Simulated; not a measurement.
# Free-standing square Fe monolayer, spacing 2.822 A from above and from the side

Free-standing square Fe monolayer, spacing 2.822 A; a = 2.822 Å in the plane. The atoms were relaxed with PBEsol.

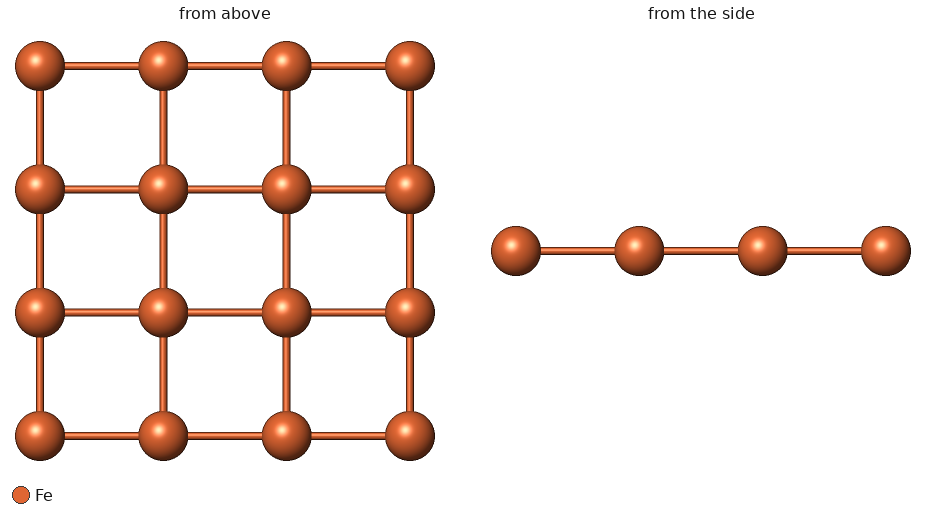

All atoms lie in one plane. Each Fe has four Fe neighbours, 2.82 Å away, in a flat square.

Run time: 1.8 s on 4 threads of Arm Neoverse V2, shared host (relaxation of atoms, PBEsol, spin-polarised, Fe, 1 atom, k-mesh 16×16×1, cutoff 420 eV).
